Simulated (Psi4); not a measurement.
# Property calculation, with input and output: SiH₂O

The run: property calculation of SiH₂O, SMILES O=[SiH2]. Method and program: CASSCF/cc-pVDZ, RHF (Psi4 1.11).

The geometry comes from this level: PBE0-D4/def2-TZVP.

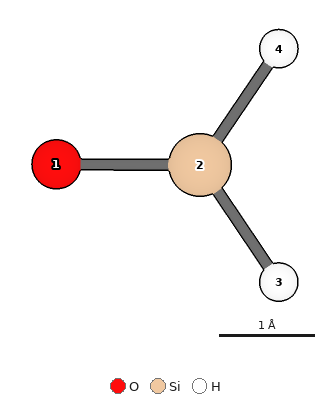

The structure as given in the input (ball-and-stick view, seen on its broad side; atoms are numbered from 1 in the order of the input). Bond lengths as drawn: H–Si 1.49 Å and O–Si 1.52 Å.

Input (h2osi.in):
```
memory 1600 MB

molecule mol {
  0 1
  O     -0.53517044     0.78140175     2.77695254
  Si    -0.01266117     0.01851932     0.06595144
  H      0.83129052    -2.54357136    -0.71091497
  H     -0.28345892     1.74365030    -2.13217799
  units au
  symmetry c1
}

set {
  basis               cc-pVDZ
  reference           rhf
  puream              true
  scf_type            df
  restricted_docc     [9]
  active              [7]
  mcscf_type          df
  mcscf_maxiter       80
  mcscf_r_convergence 0.0001
  mcscf_e_convergence 1e-06
  nat_orbs            true
}

E, wfn = energy('casscf', return_wfn=True)
oeprop(wfn, 'DIPOLE', 'QUADRUPOLE', 'MULLIKEN_CHARGES', 'LOWDIN_CHARGES')
```

Command:
```bash
psi4 -n 1 h2osi.in h2osi.out
```

Log:
```
Psi4 1.11 release

   => Loading Basis Set <=

    Name: CC-PVDZ
    Role: ORBITAL
    Keyword: BASIS

         ---------------------------------------------------------
                                   SCF
                              RHF Reference
                        1 Threads,   1525 MiB Core
         ---------------------------------------------------------

  ==> Geometry <==

    Molecular point group: c1
    Full point group: C1

    Geometry (in Bohr), charge = 0, multiplicity = 1:

       Center              X                  Y                   Z               Mass
    ------------   -----------------  -----------------  -----------------  -----------------
         O           -0.353336043382     0.515886342695     1.833285121588    15.994914619570
         SI           0.169173226618    -0.246996087305    -0.877715978412    27.976926534650
         H            1.013124916618    -2.809086767305    -1.654582388412     1.007825032230
         H           -0.101624523382     1.478134892695    -3.075845408412     1.007825032230

  Running in c1 symmetry.

  Rotational constants: A =      5.51980  B =      0.62280  C =      0.55966 [cm^-1]
  Rotational constants: A = 165479.36415  B =  18671.12838  C =  16778.05153 [MHz]
  Nuclear repulsion =   52.484790023665980

  Charge       = 0
  Multiplicity = 1
  Electrons    = 24
  Nalpha       = 12
  Nbeta        = 12

  ==> Algorithm <==

  SCF Algorithm Type is DF.
  DIIS enabled.
  MOM disabled.
  Fractional occupation disabled.
  Guess Type is SAD.
  Energy threshold   = 1.00e-08
  Density threshold  = 1.00e-08
  Integral threshold = 1.00e-12

  ==> Primary Basis <==

  Basis Set: CC-PVDZ
    Blend: CC-PVDZ
    Number of shells: 20
    Number of basis functions: 42
    Number of Cartesian functions: 44
    Spherical Harmonics?: true
    Max angular momentum: 2

   => Loading Basis Set <=

    Name: (CC-PVDZ AUX)
    Role: JKFIT
    Keyword: DF_BASIS_SCF

  ==> Integral Setup <==

  DFHelper Memory: AOs need 0.004 GiB; user supplied 1.118 GiB.
  SCF_SUBTYPE=INCORE selected. In-core MEM_DF algorithm will be used.
  Using in-core AOs.

  ==> MemDFJK: Density-Fitted J/K Matrices <==

    J tasked:                   Yes
    K tasked:                   Yes
    wK tasked:                   No
    Memory [MiB]:              1144
    Algorithm:                 Core
    Schwarz Cutoff:           1E-12
    Mask sparsity (%):       0.0000
    Fitting Condition:        1E-10

   => Auxiliary Basis Set <=

  Basis Set: (CC-PVDZ AUX)
    Blend: CC-PVDZ-JKFIT
    Number of shells: 78
    Number of basis functions: 228
    Number of Cartesian functions: 261
    Spherical Harmonics?: true
    Max angular momentum: 3

  Minimum eigenvalue in the overlap matrix is 2.4535648277E-02.
  Reciprocal condition number of the overlap matrix is 7.1520208415E-03.
    Using symmetric orthogonalization.

  ==> Pre-Iterations <==

  SCF Guess: Superposition of Atomic Densities via on-the-fly atomic UHF (no occupation information).

   -------------------------
    Irrep   Nso     Nmo
   -------------------------
     A         42      42
   -------------------------
    Total      42      42
   -------------------------

  ==> Iterations <==

                           Total Energy        Delta E     RMS |[F,P]|

   @DF-RHF iter SAD:  -364.09559408168730   -3.64096e+02   0.00000e+00
   @DF-RHF iter   1:  -364.77365375881180   -6.78060e-01   1.35716e-02 ADIIS/DIIS
   @DF-RHF iter   2:  -364.78501582336594   -1.13621e-02   1.40561e-02 ADIIS/DIIS
   @DF-RHF iter   3:  -364.92514076252638   -1.40125e-01   5.72699e-04 ADIIS/DIIS
   @DF-RHF iter   4:  -364.92573310589410   -5.92343e-04   1.31927e-04 ADIIS/DIIS
   @DF-RHF iter   5:  -364.92577372462574   -4.06187e-05   4.66323e-05 DIIS
   @DF-RHF iter   6:  -364.92578329879291   -9.57417e-06   1.69372e-05 DIIS
   @DF-RHF iter   7:  -364.92578462534368   -1.32655e-06   3.21016e-06 DIIS
   @DF-RHF iter   8:  -364.92578465687706   -3.15334e-08   3.76495e-07 DIIS
   @DF-RHF iter   9:  -364.92578465736796   -4.90900e-10   1.20753e-07 DIIS
   @DF-RHF iter  10:  -364.92578465741497   -4.70095e-11   3.57674e-08 DIIS
   @DF-RHF iter  11:  -364.92578465741917   -4.20641e-12   4.53819e-09 DIIS
  Energy and wave function converged.

  ==> Post-Iterations <==

    Orbital Energies [Eh]
    ---------------------

    Doubly Occupied:

       1A    -68.838782     2A    -20.513502     3A     -6.187512
       4A     -4.294493     5A     -4.293081     6A     -4.291134
       7A     -1.249208     8A     -0.701516     9A     -0.549403
      10A     -0.519755    11A     -0.448833    12A     -0.436341

    Virtual:

      13A      0.051939    14A      0.143690    15A      0.182276
      16A      0.267768    17A      0.342858    18A      0.383766
      19A      0.453173    20A      0.494693    21A      0.533098
      22A      0.608913    23A      0.612081    24A      0.635848
      25A      0.831192    26A      1.000658    27A      1.128556
      28A      1.363811    29A      1.367479    30A      1.374126
      31A      1.625579    32A      1.637578    33A      1.653034
      34A      1.897751    35A      2.047500    36A      2.119836
      37A      2.249448    38A      3.025746    39A      3.041705
      40A      3.147911    41A      3.260088    42A      3.559953

    Final Occupation by Irrep:
              A
    DOCC [    12 ]
    NA   [    12 ]
    NB   [    12 ]

  @DF-RHF Final Energy:  -364.92578465741917

   => Energetics <=

    Nuclear Repulsion Energy =             52.4847900236659797
    One-Electron Energy =                -610.1740305046256481
    Two-Electron Energy =                 192.7634558235405962
    Total Energy =                       -364.9257846574191149

Computation Completed

Properties will be evaluated at   0.000000,   0.000000,   0.000000 [a0]

Properties computed using the SCF density matrix

 Multipole Moments:

 ------------------------------------------------------------------------------------
     Multipole            Electronic (a.u.)      Nuclear  (a.u.)        Total (a.u.)
 ------------------------------------------------------------------------------------

 L = 1.  Multiply by 2.5417464519 to convert [e a0] to [Debye]
 Dipole X            :         -0.1564802            0.4532372            0.2967571
 Dipole Y            :          0.2285359           -0.6618064           -0.4332704
 Dipole Z            :          0.8127331           -2.3521705           -1.5394375
 Magnitude           :                                                    1.6265472

 ------------------------------------------------------------------------------------

	total time  =          0 seconds =       0.00 minutes
  Constructing Basis Sets for MCSCF...

   => Loading Basis Set <=

    Name: (CC-PVDZ AUX)
    Role: JKFIT
    Keyword: DF_BASIS_SCF

         ---------------------------------------------------------
                Multi-Configurational Self-Consistent Field
                            (a 'D E T C I' module)

         ---------------------------------------------------------

   ==> Parameters <==

    EX LEVEL       =        6      H0 BLOCKSIZE  =     1000
    VAL EX LEVEL   =        0      H0 GUESS SIZE =     1000
    H0COUPLINGSIZE =        0      H0 COUPLING   =       NO
    MAXITER        =       12      NUM PRINT     =       20
    NUM ROOTS      =        1      ICORE         =        1
    PRINT LVL      =        1      FCI           =      YES
    R CONV         = 1.00e-07      MIXED         =      YES
    E CONV         = 1.00e-06      MIXED4        =      YES
    R4S            =       NO      REPL OTF      =       NO
    DIAG METHOD    =      SEM      FOLLOW ROOT   =        0
    PRECONDITIONER = DAVIDSON      UPDATE        = DAVIDSON
    S              =   0.0000      Ms0           =      YES
    GUESS VECTOR   =  H0BLOCK      OPENTYPE      =     NONE
    COLLAPSE SIZE  =        1      HD AVG        = EVANGELISTI
    MAX NUM VECS   =       13      REF SYM       =     AUTO
    IOPEN        =       NO

    EX ALLOW       =  1  1  1  1  1  1
    STATE AVERAGE  =  0(1.00)

   ==> CI Orbital and Space information <==

   ------------------------------------
               Space    Total     A
   ------------------------------------
                 Nso       42    42
                 Nmo       42    42
               Ndocc       12    12
               Nsocc        0     0
   ------------------------------------
               MCSCF Spaces
   ------------------------------------
         Frozen DOCC        0     0
     Restricted DOCC        9     9
              Active        7     7
     Restricted UOCC       26    26
         Frozen UOCC        0     0
   ------------------------------------

   ==> Setting up CI strings <==

    There are 35 alpha and 35 beta strings
    The CI space requires 1225 (1.22E+03) determinants and 1 blocks

   ==> Setting up DF-MCSCF integrals <==

  DFHelper Memory: AOs need 0.004 GiB; user supplied 1.192 GiB.
  SCF_SUBTYPE=INCORE selected. In-core MEM_DF algorithm will be used.
  Using in-core AOs.

  ==> MemDFJK: Density-Fitted J/K Matrices <==

    J tasked:                   Yes
    K tasked:                   Yes
    wK tasked:                   No
    Memory [MiB]:              1220
    Algorithm:                 Core
    Schwarz Cutoff:           1E-12
    Mask sparsity (%):       0.0000
    Fitting Condition:        1E-10

   => Auxiliary Basis Set <=

  Basis Set: (CC-PVDZ AUX)
    Blend: CC-PVDZ-JKFIT
    Number of shells: 78
    Number of basis functions: 228
    Number of Cartesian functions: 261
    Spherical Harmonics?: true
    Max angular momentum: 3

  DFHelper Memory: AOs need 0.004 GiB; user supplied 1.192 GiB.
  SCF_SUBTYPE=INCORE selected. In-core MEM_DF algorithm will be used.
  Using in-core AOs.

   ==> Starting DF-MCSCF iterations <==

           Iter         Total Energy       Delta E   Orb RMS    CI RMS  NCI NORB
   @DF-MCSCF  1:   -364.948997404650   -2.3213e-02  7.33e-03  7.70e-07    8    1  Initial CI
      Warning! Maxstep = 1.32, scaling to 0.50
   @DF-MCSCF  2:   -364.987325976056   -3.8329e-02  7.66e-03  6.50e-06   10    1  TS
   @DF-MCSCF  3:   -365.025907674213   -3.8582e-02  4.44e-03  2.81e-06   10    1  TS
   @DF-MCSCF  4:   -365.035447670730   -9.5400e-03  2.22e-03  2.61e-06    9    1  TS, DIIS
   @DF-MCSCF  5:   -365.037573544099   -2.1259e-03  1.04e-03  2.11e-06    8    1  TS, DIIS
   @DF-MCSCF  6:   -365.038140612755   -5.6707e-04  7.46e-04  2.80e-07    9    1  TS, DIIS
   @DF-MCSCF  7:   -365.038471079029   -3.3047e-04  4.22e-04  6.98e-07    8    1  TS, DIIS
   @DF-MCSCF  8:   -365.038590437262   -1.1936e-04  2.29e-04  1.17e-07    9    1  TS, DIIS
   @DF-MCSCF  9:   -365.038635652507   -4.5215e-05  1.36e-04  7.98e-08    9    1  TS, DIIS
   @DF-MCSCF 10:   -365.038669594520   -3.3942e-05  1.03e-04  7.38e-08    9    1  TS, DIIS
   @DF-MCSCF 11:   -365.038704813593   -3.5219e-05  8.62e-05  8.39e-08    9    1  TS, DIIS
   @DF-MCSCF 12:   -365.038684834666    1.9979e-05  9.48e-05  4.72e-08    9    1  TS, DIIS
   @DF-MCSCF 13:   -365.038657665217    2.7169e-05  9.58e-05  6.53e-08    9    1  TS, DIIS
   @DF-MCSCF 14:   -365.038491862551    1.6580e-04  1.14e-04  2.64e-08   11    1  TS, DIIS
   @DF-MCSCF 15:   -365.038405061280    8.6801e-05  9.45e-05  5.78e-08   10    1  TS, DIIS
   @DF-MCSCF 16:   -365.038384466267    2.0595e-05  6.40e-05  3.02e-08   10    1  TS, DIIS
   @DF-MCSCF 17:   -365.038371469317    1.2997e-05  3.64e-05  6.09e-08    9    1  TS, DIIS
   @DF-MCSCF 18:   -365.038367540990    3.9283e-06  2.09e-05  1.02e-08   10    1  TS, DIIS
   @DF-MCSCF 19:   -365.038367936132   -3.9514e-07  1.37e-05  9.67e-09    9    1  TS, DIIS

          @DF-MCSCF has converged!

   @DF-MCSCF Final Energy: -365.038367936131522

   Computing CI Natural Orbitals

   ==> Starting CI iterations <==

    H0 Block Eigenvalue = -365.03823351

    Simultaneous Expansion Method (Block Davidson Method)
    Using 1 initial trial vectors

     Iter   Root       Total Energy       Delta E      C RMS

   @CI  0:     0   -365.038233513020   -1.2194E+01   2.6040E-02
   @CI  1:     0   -365.038363314041   -1.2980E-04   4.3176E-03
   @CI  2:     0   -365.038367655573   -4.3415E-06   7.8388E-04
   @CI  3:     0   -365.038367917023   -2.6145E-07   1.9197E-04 c

   ==> Energetics <==

    SCF energy =         -364.925784657419115
    Total MCSCF energy = -365.038367936131522

   ==> MCSCF root 0 information <==

    MCSCF Root 0 energy =  -365.038367917022981

   Active Space Natural occupation numbers:

         A   1.971466         A   1.970649         A   1.952241
         A   0.047755         A   0.029008         A   0.028865
         A   0.000016

   The 20 most important determinants:

    *   1    0.974087  (    0,    0)  10AX 11AX 12AX
    *   2   -0.110387  (    1,    1)  10AX 11AX 13AX
    *   3   -0.069405  (   11,   11)  10AX 12AX 15AX
    *   4   -0.068221  (    6,    6)  11AX 12AX 14AX
    *   5   -0.057213  (    1,    6)  10AA 11AX 12AB 13AA 14AB
    *   6   -0.057213  (    6,    1)  10AB 11AX 12AA 13AB 14AA
    *   7    0.056304  (    1,   11)  10AX 11AA 12AB 13AA 15AB
    *   8    0.056304  (   11,    1)  10AX 11AB 12AA 13AB 15AA
    *   9    0.046496  (    6,   11)  10AB 11AA 12AX 14AA 15AB
    *  10    0.046496  (   11,    6)  10AA 11AB 12AX 14AB 15AA
    *  11    0.040649  (    0,   13)  10AX 11AA 12AA 13AB 15AB
    *  12    0.040649  (   13,    0)  10AX 11AB 12AB 13AA 15AA
    *  13   -0.034837  (    0,    8)  10AA 11AX 12AA 13AB 14AB
    *  14   -0.034837  (    8,    0)  10AB 11AX 12AB 13AA 14AA
    *  15   -0.030452  (    0,   18)  10AA 11AA 12AX 14AB 15AB
    *  16   -0.030452  (   18,    0)  10AB 11AB 12AX 14AA 15AA
    *  17   -0.022376  (    3,    4)  10AB 11AX 12AA 13AA 14AB
    *  18   -0.022376  (    4,    3)  10AA 11AX 12AB 13AB 14AA
    *  19   -0.016947  (    4,    4)  10AX 11AX 14AX
    *  20    0.016044  (    5,   12)  10AA 11AB 12AX 14AA 15AB

Properties will be evaluated at   0.000000,   0.000000,   0.000000 [a0]

Properties computed using the CASSCF density matrix

 Multipole Moments:

 ------------------------------------------------------------------------------------
     Multipole            Electronic (a.u.)      Nuclear  (a.u.)        Total (a.u.)
 ------------------------------------------------------------------------------------

 L = 1.  Multiply by 2.5417464519 to convert [e a0] to [Debye]
 Dipole X            :         -0.2153422            0.4532372            0.2378950
 Dipole Y            :          0.3144742           -0.6618064           -0.3473321
 Dipole Z            :          1.1181355           -2.3521705           -1.2340350
 Magnitude           :                                                    1.3038697

 ------------------------------------------------------------------------------------

Properties will be evaluated at   0.000000,   0.000000,   0.000000 [a0]
OEProp: No title given, name of density matrix used for the following properties is 'T'

 Multipole Moments:

 ------------------------------------------------------------------------------------
     Multipole            Electronic (a.u.)      Nuclear  (a.u.)        Total (a.u.)
 ------------------------------------------------------------------------------------

 L = 1.  Multiply by 2.5417464519 to convert [e a0] to [Debye]
 Dipole X            :         -0.2153422            0.4532372            0.2378950
 Dipole Y            :          0.3144742           -0.6618064           -0.3473321
 Dipole Z            :          1.1181355           -2.3521705           -1.2340350
 Magnitude           :                                                    1.3038697

 L = 2.  Multiply by 1.3450342976 to convert [e a0^2] to [Debye ang]
 Quadrupole XX       :        -15.1726318            2.4361946          -12.7364372
 Quadrupole XY       :          5.6894650           -5.0394122            0.6500528
 Quadrupole XZ       :          9.0817206           -8.6246476            0.4570730
 Quadrupole YY       :        -27.6400245           13.0590599          -14.5809646
 Quadrupole YZ       :        -10.9927108           10.7025789           -0.2901319
 Quadrupole ZZ       :        -65.7593880           49.8713373          -15.8880507
 Traceless XX        :         21.0180497          -19.3526693            1.6653804
 Traceless YY        :          8.5506569           -8.7298040           -0.1791471
 Traceless ZZ        :        -29.5687066           28.0824733           -1.4862332

 ------------------------------------------------------------------------------------
  Mulliken Charges: (a.u.)
   Center  Symbol    Alpha    Beta     Spin     Total
       1     O     4.21978  4.21978  0.00000 -0.43957
       2    SI     6.66643  6.66643  0.00000  0.66715
       3     H     0.55689  0.55689  0.00000 -0.11379
       4     H     0.55689  0.55689  0.00000 -0.11379

   Total alpha = 12.00000, Total beta = 12.00000, Total charge = -0.00000

  Lowdin Charges: (a.u.)
   Center  Symbol    Alpha    Beta     Spin     Total
       1     O     4.14261  4.14261  0.00000 -0.28523
       2    SI     6.76051  6.76051  0.00000  0.47897
       3     H     0.54844  0.54844  0.00000 -0.09687
       4     H     0.54844  0.54844  0.00000 -0.09687

  Total alpha = 12.00000, Total beta = 12.00000, Total charge = -0.00000

    Psi4 run time: 0:00:07.28
```

Results in brief:

| quantity | value |
| --- | --- |
| outcome | converged |
| total energy | −365.038368 hartree |
| SCF energy | −364.925785 hartree |
| CASSCF energy | −365.038368 hartree |
| correlation energy | −0.112583 hartree |
| basis functions | 42 |
| hardware | 1 thread of Intel Xeon (Granite Rapids), 64 GiB of memory available, shared host |
| wall time | 8.4 s |
| peak memory | 0.28 GiB |

The record of the run, not the program, notes: active space taken by orbital order; may be a local solution.
